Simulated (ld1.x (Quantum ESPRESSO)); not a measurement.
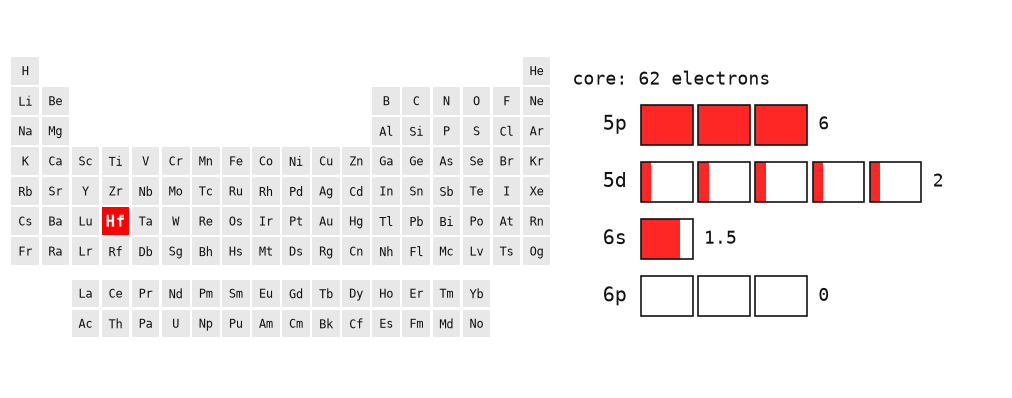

Fig. 1: Left, the place of hafnium in the periodic table; right, the valence shells of the reference configuration: a box for each of the 2l + 1 orbitals, shaded by the share of the shell that is filled, with the electron count at the right.

## Pseudopotential generation for Hf

- system: hafnium (Hf, Z = 72), core [Kr] 4d10 4f14 5s2, reference valence 5p6 5d2 6s1.5 6p0 (an ion of charge +0.5), valence charge 10.
- method: PAW potential, PBEsol, fully relativistic, made with ld1.x (Quantum ESPRESSO) 7.5

## Input file
```
 &input
   title='Hf', zed=72., rel=2, dft='PBESOL', iswitch=3,
   config='[Xe] 4f14 5d2 6s1.5 6p0', rel_dist='average',
   nld=5, rlderiv=3.15, eminld=-5.0, emaxld=5.0, deld=0.02
 /
 &inputp
   pseudotype=3, lpaw=.true., tm=.true., lloc=-1, rcloc=2.05,
   nlcc=.true., new_core_ps=.true.,
   which_augfun='PSQ', rmatch_augfun_nc=.true.,
   file_pseudopw='Hf.UPF', file_wfcaegen='ae.wfc', file_wfcncgen='nc.wfc', file_beta='beta', file_chi='chi', file_wfcusgen='us.wfc'
 /
6
6S  1  0   1.50   0.00  2.15  2.75  0.0
6S  1  0   0.00   3.35  2.15  2.75  0.0
5P  2  1   6.00   0.00  1.75  1.90  0.0
6P  3  1   0.00   0.00  1.75  1.90  0.0
5D  3  2   2.00   0.00  2.20  2.90  0.0
5D  3  2   0.00   0.20  2.20  2.90  0.0
 &test
   configts(1)='5p6 5d2 6s1.5 6p0'
 /
```

Run as:
```bash
ld1.x < Hf.in > Hf.out
```

## Output
```
     Program LD1 v.7.5
     --------------------------- All-electron run ----------------------------

     Hf
     dirac relativistic calculation

     atomic number is 72.00
     dft =PBESOL   lsd =0 sic =0 latt =0  beta=0.20 tr2=1.0E-14
     Exchange-correlation= PBESOL
                           (   1   4  10   8   0   0   0)
     mesh =1271 r(mesh) =  99.31870 a.u. xmin = -7.00 dx = 0.01250
     1 Ry =  13.60569312 eV, c = 137.03599908

     n l j   nl                  e(Ry)          e(Ha)          e(eV)
     Spin orbit split results
     1 0 0.5 1S 1( 2.00)     -4790.6379     -2395.3189    -65179.9489
     2 0 0.5 2S 1( 2.00)      -818.9793      -409.4897    -11142.7815
     2 1 0.5 2P 1( 2.00)      -782.2089      -391.1045    -10642.4946
     2 1 1.5 2P 1( 4.00)      -694.6528      -347.3264     -9451.2327
     3 0 0.5 3S 1( 2.00)      -186.7663       -93.3832     -2541.0856
     3 1 0.5 3P 1( 2.00)      -170.4700       -85.2350     -2319.3620
     3 1 1.5 3P 1( 4.00)      -151.7088       -75.8544     -2064.1039
     4 0 0.5 4S 1( 2.00)       -37.7965       -18.8982      -514.2472
     4 1 0.5 4P 1( 2.00)       -31.1239       -15.5619      -423.4618
     4 1 1.5 4P 1( 4.00)       -26.8242       -13.4121      -364.9621
     3 2 1.5 3D 1( 4.00)      -124.1255       -62.0628     -1688.8136
     3 2 2.5 3D 1( 6.00)      -120.0328       -60.0164     -1633.1293
     5 0 0.5 5S 1( 2.00)        -5.1591        -2.5796       -70.1936
     5 1 0.5 5P 1( 2.00)        -3.2704        -1.6352       -44.4959
     5 1 1.5 5P 1( 4.00)        -2.6975        -1.3488       -36.7014
     4 2 1.5 4D 1( 4.00)       -15.8600        -7.9300      -215.7869
     4 2 2.5 4D 1( 6.00)       -15.0727        -7.5364      -205.0747
     4 3 2.5 4F 1( 6.00)        -1.5499        -0.7749       -21.0872
     4 3 3.5 4F 1( 8.00)        -1.4216        -0.7108       -19.3424
     5 2 1.5 5D 1( 0.80)        -0.4514        -0.2257        -6.1412
     5 2 2.5 5D 1( 1.20)        -0.4159        -0.2080        -5.6590
     6 0 0.5 6S 1( 1.50)        -0.5867        -0.2934        -7.9827
     6 1 0.5 6P 1( 0.00)        -0.3041        -0.1521        -4.1378
     6 1 1.5 6P 1( 0.00)        -0.2653        -0.1327        -3.6100
     Averaged results
     1 0     1S 1( 2.00)     -4790.6379     -2395.3189    -65179.9489
     2 0     2S 1( 2.00)      -818.9793      -409.4897    -11142.7815
     2 1     2P 1( 6.00)      -723.8382      -361.9191     -9848.3200
     3 0     3S 1( 2.00)      -186.7663       -93.3832     -2541.0856
     3 1     3P 1( 6.00)      -157.9625       -78.9813     -2149.1899
     4 0     4S 1( 2.00)       -37.7965       -18.8982      -514.2472
     4 1     4P 1( 6.00)       -28.2574       -14.1287      -384.4620
     3 2     3D 1(10.00)      -121.6699       -60.8349     -1655.4030
     5 0     5S 1( 2.00)        -5.1591        -2.5796       -70.1936
     5 1     5P 1( 6.00)        -2.8885        -1.4442       -39.2996
     4 2     4D 1(10.00)       -15.3876        -7.6938      -209.3595
     4 3     4F 1(14.00)        -1.4766        -0.7383       -20.0901
     5 2     5D 1( 2.00)        -0.4301        -0.2151        -5.8519
     6 0     6S 1( 1.50)        -0.5867        -0.2934        -7.9827
     6 1     6P 1( 0.00)        -0.2783        -0.1391        -3.7860

     final scf error:  7.8E-15 reached in  32 iterations

     Etot =  -30185.995130 Ry,  -15092.997565 Ha, -410701.386351 eV

     Ekin =   33770.635375 Ry,   16885.317688 Ha,  459472.901484 eV
     Encl =  -75176.583089 Ry,  -37588.291545 Ha,-1022829.519545 eV
     Eh   =   11829.946910 Ry,    5914.973455 Ha,  160954.627312 eV
     Exc  =    -609.994326 Ry,    -304.997163 Ha,   -8299.395602 eV

     normalization and overlap integrals

     s(1S/1S) =  1.000000  <r> =   0.0190  <r2> =    0.0005  r(max) =   0.0120
     s(2S/2S) =  1.000000  <r> =   0.0798  <r2> =    0.0076  r(max) =   0.0679
     s(2P/2P) =  1.000000  <r> =   0.0661  <r2> =    0.0054  r(max) =   0.0516
     s(2P/2P) =  1.000000  <r> =   0.0739  <r2> =    0.0066  r(max) =   0.0577
     s(3S/3S) =  1.000000  <r> =   0.2082  <r2> =    0.0497  r(max) =   0.1917
     s(3P/3P) =  1.000000  <r> =   0.1981  <r2> =    0.0457  r(max) =   0.1801
     s(3P/3P) =  1.000000  <r> =   0.2125  <r2> =    0.0524  r(max) =   0.1941
     s(4S/4S) =  1.000000  <r> =   0.4682  <r2> =    0.2478  r(max) =   0.4375
     s(4P/4P) =  1.000000  <r> =   0.4746  <r2> =    0.2568  r(max) =   0.4375
     s(4P/4P) =  1.000000  <r> =   0.5076  <r2> =    0.2934  r(max) =   0.4657
     s(3D/3D) =  1.000000  <r> =   0.1864  <r2> =    0.0408  r(max) =   0.1531
     s(3D/3D) =  1.000000  <r> =   0.1908  <r2> =    0.0426  r(max) =   0.1570
     s(5S/5S) =  1.000000  <r> =   1.1358  <r2> =    1.4526  r(max) =   1.0109
     s(5P/5P) =  1.000000  <r> =   1.2665  <r2> =    1.8240  r(max) =   1.1033
     s(5P/5P) =  1.000000  <r> =   1.3771  <r2> =    2.1595  r(max) =   1.1893
     s(4D/4D) =  1.000000  <r> =   0.5286  <r2> =    0.3246  r(max) =   0.4657
     s(4D/4D) =  1.000000  <r> =   0.5402  <r2> =    0.3388  r(max) =   0.4775
     s(4F/4F) =  1.000000  <r> =   0.6708  <r2> =    0.5827  r(max) =   0.4542
     s(4F/4F) =  1.000000  <r> =   0.6837  <r2> =    0.6079  r(max) =   0.4542
     s(5D/5D) =  1.000000  <r> =   2.3161  <r2> =    6.5585  r(max) =   1.6460
     s(5D/5D) =  1.000000  <r> =   2.4169  <r2> =    7.1551  r(max) =   1.7089
     s(6S/6S) =  1.000000  <r> =   3.3051  <r2> =   12.3665  r(max) =   2.8529
     s(6P/6P) =  1.000000  <r> =   4.2621  <r2> =   20.7688  r(max) =   3.5727
     s(6P/6P) =  1.000000  <r> =   4.6175  <r2> =   24.3562  r(max) =   3.8510

     ------------------------ End of All-electron run ------------------------

     --------------------- Generating PAW atomic setup --------------------

      Generating local potential from pseudized AE potential:
      Matching radius rcloc =   2.0500

      Local pseudo, rcloc= 2.061 Estimated cut-off energy=     5.78 Ry

      Computing core charge for nlcc:

       r > 1.00 : true rho core
      Core charge pseudized with two Bessel functions
      Integrated core pseudo-charge :  22.37

     Fully relativistic calculation: |psi|^2

     Wfc 6S LC norm =  0.99995636 SC norm =  0.00004165 missing  0.00000200
     Speed at rcutus      0.487 a.u.,  v/c =  0.003553,  (v/c)^2 =  0.00001262

     Wfc 5P LC norm =  0.99970235 SC norm =  0.00029764 missing  0.00000001
     Speed at rcutus      0.417 a.u.,  v/c =  0.003045,  (v/c)^2 = -0.00000927

     Wfc 5P LC norm =  0.99974649 SC norm =  0.00025346 missing  0.00000005
     Speed at rcutus      0.208 a.u.,  v/c =  0.001516,  (v/c)^2 = -0.00000230

     Wfc 6P LC norm =  0.99997452 SC norm =  0.00002528 missing  0.00000020
     Speed at rcutus      0.284 a.u.,  v/c =  0.002071,  (v/c)^2 =  0.00000429

     Wfc 6P LC norm =  0.99997792 SC norm =  0.00001889 missing  0.00000319
     Speed at rcutus      0.158 a.u.,  v/c =  0.001153,  (v/c)^2 =  0.00000133

     Wfc 5D LC norm =  0.99990712 SC norm =  0.00009285 missing  0.00000002
     Speed at rcutus      0.382 a.u.,  v/c =  0.002790,  (v/c)^2 =  0.00000779

     Wfc 5D LC norm =  0.99991472 SC norm =  0.00008287 missing  0.00000241
     Speed at rcutus      0.404 a.u.,  v/c =  0.002947,  (v/c)^2 =  0.00000869
      Wfc-us  6S rcutus= 2.782  Estimated cut-off energy=     5.69 Ry
      Wfc-us  6S rcutus= 2.782  Estimated cut-off energy=    12.92 Ry
      Wfc-us  5P rcutus= 1.912  Estimated cut-off energy=    23.17 Ry
      Wfc-us  5P rcutus= 1.912  Estimated cut-off energy=    22.78 Ry
      Wfc-us  6P rcutus= 1.912  Estimated cut-off energy=    42.32 Ry
      Wfc-us  6P rcutus= 1.912  Estimated cut-off energy=    39.65 Ry
      Wfc-us  5D rcutus= 2.925  Estimated cut-off energy=    13.57 Ry
      Wfc-us  5D rcutus= 2.925  Estimated cut-off energy=    13.52 Ry
      Wfc-us  5D rcutus= 2.925  Estimated cut-off energy=    21.76 Ry
      Wfc-us  5D rcutus= 2.925  Estimated cut-off energy=    20.60 Ry

     Required augmentation: PSQ   radius:    2.900000

 %%%%%%%%%%%%%%%%%%%%%%%%%%%%%%%%%%%%%%%%%%%%%%%%%%%%%%%%%%%%%%%%%%%%%%%%%%%%%%
     Error in routine find_q (1):
     problem finding q
 %%%%%%%%%%%%%%%%%%%%%%%%%%%%%%%%%%%%%%%%%%%%%%%%%%%%%%%%%%%%%%%%%%%%%%%%%%%%%%

     stopping ...
```

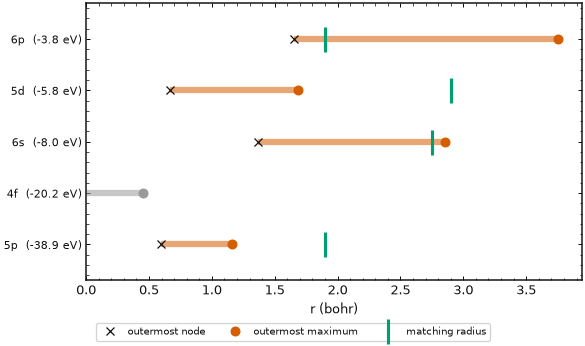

Fig. 2: Outer shells of the all-electron reference atom: each bar runs from the outermost node (or the nucleus) to the outermost maximum of u(r); the tick is the radius chosen for the pseudo-wave. Shells without a tick have no pseudo-wave of their own. Levels, nodes and maxima are from ld1.x, scalar-relativistic.

- Radii against the shells: 5p: 1.90 bohr, outside the maximum; 6s: 2.75 bohr, between node and maximum; 5d: 2.90 bohr, outside the maximum; 6p: 1.90 bohr, between node and maximum.

## Outcome

- outcome: ended with an error
- hardware: 1 CPU thread, shared host

## What went wrong

The generator stopped with the message “find_q: problem finding q”. In words: no Bessel wave vectors were found that match the logarithmic derivative at the chosen radius.

The calculation behind this lasted 0.21 s of wall time on one thread (processor not recorded).
